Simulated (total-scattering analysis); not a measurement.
# Simulated diffraction from amorphous Ni

600 atoms of amorphous Ni at 300 K were simulated by classical molecular dynamics, ADP Ni potential (Mishin, Mehl and Papaconstantopoulos, Acta Mater. 53, 4029 (2005)). The density is 8.68 g/cm³. All curves are averages over 8.4 ps. How it was made: 600 atoms placed at random at 7.86 g/cm³, melted at 2330 K for 8 ps, cooled at 50 K/ps. So fast a quench leaves no time for crystals.

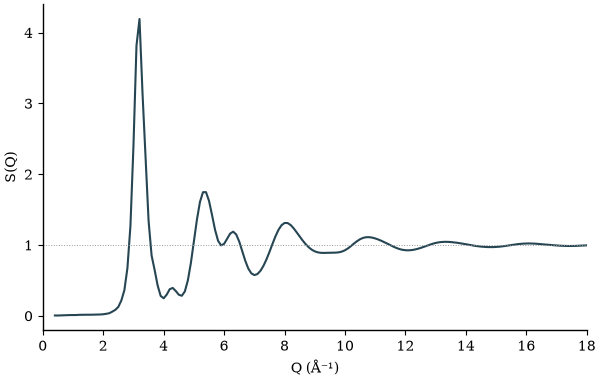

The highest peak, about 4.3, stands at 3.17 Å⁻¹. With a single element every pair has the same weight, so X-rays and neutrons give the same S(Q). The nearest neighbours lie 2.46 Å apart. Further peaks follow at 5.4 and 6.3 Å⁻¹, lower and lower as S(Q) settles to 1.

Cost of the run (LAMMPS, dynamics of 44894 steps in all, Ni, 600 atoms): 76 s of wall time on 1 thread of AMD EPYC 9R45 (Zen 5), shared host.
